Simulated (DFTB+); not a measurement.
**Geometry relaxation of CH5AlO**

CH5AlO, computed with GFN2-xTB, R-SCC, dispersion built in (DFTB+ 25.1).

The geometry comes from this level: GFN2-xTB.

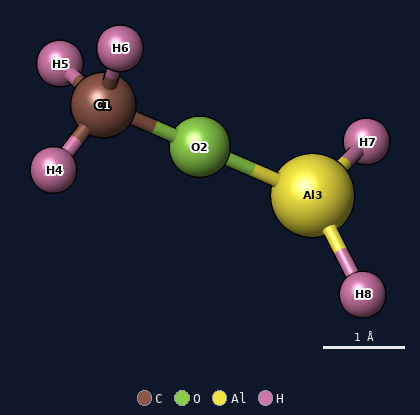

Fig. 1: The structure as given in the input (ball-and-stick view, seen at a tilt; atoms are numbered from 1 in the order of the input). Sticks mark near contacts. Bond lengths as drawn: Al–H 1.53 Å, Al–O 1.64 Å, C–H 1.09 Å and C–O 1.40 Å.

## Results in brief

| quantity | value |
| --- | --- |
| outcome | converged |
| Mermin free energy | −9.887920 hartree |
| basis functions | 22 |
| largest force | 0.028 eV/Å |
| HOMO | −10.91 eV |
| LUMO | −5.94 eV |
| dipole moment | 1.51 D |
| hardware | 1 thread of Intel Xeon (Granite Rapids), 32 GiB of memory available, shared host |
| peak memory | 0.071 GiB |

## Notes

Settings noted for this run: gtol.

## The input (dftb_in.hsd)
```
Geometry = GenFormat {
  <<< "mol.gen"
}

Driver = GeometryOptimisation {
  Optimiser = Rational {}
  MaxSteps = 200
  Convergence = {
    GradElem = 0.001
  }
  AppendGeometries = Yes
}

Hamiltonian = xTB {
  Method = "GFN2-xTB"
  SCCTolerance = 1e-08
}

Analysis = {
  PrintForces = Yes
}

Options = {
  WriteResultsTag = Yes
}

InputVersion = 25.1
```

## File mol.gen
```
8 C
C O Al H
   1  1     -0.529740      1.185050     -0.427750
   2  2      0.012590     -0.030760      0.011880
   3  3      0.650280     -1.454480      0.524800
   4  4     -1.204770      1.008090     -1.267310
   5  4      0.270570      1.855540     -0.748210
   6  4     -1.086720      1.658460      0.384440
   7  4      2.075810     -1.487150      1.086320
   8  4     -0.188010     -2.734740      0.435830
```

Launch command:
```bash
dftb+ > run.log
```

## Output
```
|  DFTB+ development version (commit: a23bfb2)

Reading input file 'dftb_in.hsd'
Parser version: 14

--------------------------------------------------------------------------------

Processed input in HSD format written to 'dftb_pin.hsd'

Starting initialization...
--------------------------------------------------------------------------------
OpenMP threads:              1
Chosen random seed:          184680270
Current stacksize:           unlimited
Mode:                        Geometry optimisation relaxation
Self consistent charges:     Yes
SCC-tolerance:                 0.100000E-07
Max. scc iterations:                    100
Shell resolved Hubbard:      Yes
Spin polarisation:           No
Nr. of up electrons:             9.000000
Nr. of down electrons:           9.000000
Periodic boundaries:         No
Electronic solver:           Relatively robust
Mixer:                       Broyden mixer
Mixing parameter:                  0.200000
Nr. of chrg. vec. in memory:            100
Max. SCC-cycles:                        100
Max. nr. of geometry steps:             200
tblite library version:      0.3.0
-> parametrization:          GFN2-xTB
-> repulsion:                Yes
-> dispersion:               Yes
-> halogen bonding:          No
-> electrostatics:           Yes
   -> isotropic:             Yes
   -> anisotropic:           Yes
   -> third-order:           Yes
Electronic temperature:              0.950045E-03 H      0.258520E-01 eV
Initial charges:             Set automatically (system chrg:   0.000E+00)
Included shells:             C:  s, p
                             O:  s, p
                            Al:  s, p, d
                             H:  s
Extra options:
                             Mulliken analysis
                             Force calculation
Force type                   original

--------------------------------------------------------------------------------

***  Geometry step: 0

 iSCC Total electronic   Diff electronic      SCC error
    1   -0.98436143E+01    0.00000000E+00    0.31322965E+01
    2   -0.99112102E+01   -0.98436143E+01    0.28413124E+01
    3   -0.99152949E+01   -0.67595861E-01    0.96266945E+00
    4   -0.99477071E+01   -0.40846500E-02    0.80713588E+00
    5   -0.99663276E+01   -0.32412258E-01    0.26167865E+00
    6   -0.99739395E+01   -0.18620486E-01    0.10632207E+00
    7   -0.99738275E+01   -0.76118623E-02    0.76799760E-01
    8   -0.99746245E+01    0.11196078E-03    0.25595304E-01
    9   -0.99746726E+01   -0.79695386E-03    0.16460323E-01
   10   -0.99747772E+01   -0.48115755E-04    0.21649273E-02
   11   -0.99747938E+01   -0.10467262E-03    0.41839104E-02
   12   -0.99747821E+01   -0.16571310E-04    0.96018496E-03
   13   -0.99747788E+01    0.11746208E-04    0.21995196E-03
   14   -0.99747785E+01    0.32903093E-05    0.14197187E-03
   15   -0.99747783E+01    0.25771586E-06    0.67631475E-05
   16   -0.99747783E+01    0.21832089E-06    0.14925267E-05
   17   -0.99747783E+01    0.10166644E-07    0.64886693E-06
   18   -0.99747783E+01   -0.96807362E-09    0.23073816E-06
   19   -0.99747783E+01   -0.27950708E-08    0.16513124E-06
   20   -0.99747783E+01    0.17560176E-09    0.35440574E-07
   21   -0.99747783E+01   -0.32162362E-09    0.23462416E-07
   22   -0.99747783E+01    0.11318235E-09    0.48368347E-08

Total Energy:                       -9.8879197389 H         -269.0640 eV
Extrapolated to 0K:                 -9.8879197389 H         -269.0640 eV
Total Mermin free energy:           -9.8879197389 H         -269.0640 eV
Force related energy:               -9.8879197389 H         -269.0640 eV

total energy  -9.8879197E+00 H       energy change -9.8879197E+00 H
gradient norm  7.9906971E-04 H/a0    max. gradient  5.3024892E-04 H/a0
step length    0.0000000E+00 a0      max. step      0.0000000E+00 a0

Geometry converged

--------------------------------------------------------------------------------
--------------------------------------------------------------------------------
SCC                                    +       0.01 ( 81.9%)       0.01 ( 88.2%)
--------------------------------------------------------------------------------
Missing                                +       0.00 ( 18.1%)       0.00 ( 11.8%)
Total                                  =       0.01 (100.0%)       0.02 (100.0%)
--------------------------------------------------------------------------------
```

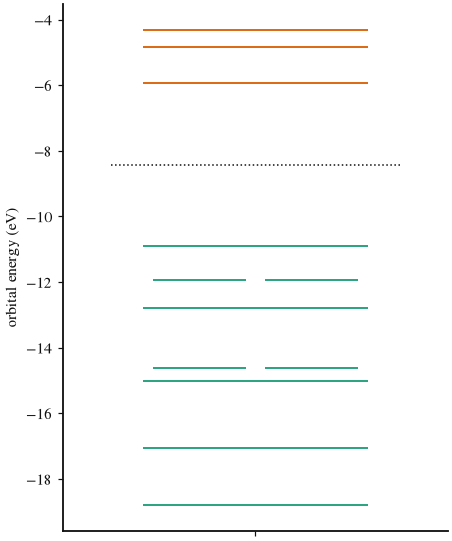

Fig. 2: Orbital energies near the frontier; the dotted line parts filled from empty levels, and levels within 0.02 eV of each other stand side by side. Highest filled −10.91 eV, lowest empty −5.94 eV, 4.97 eV apart.

Run time: the DFTB+ run behind this (8 atoms in its input) took 0.06 s on one thread of Intel Xeon 6975P-C (Granite Rapids). The machine was shared with other jobs, which can slow a run.
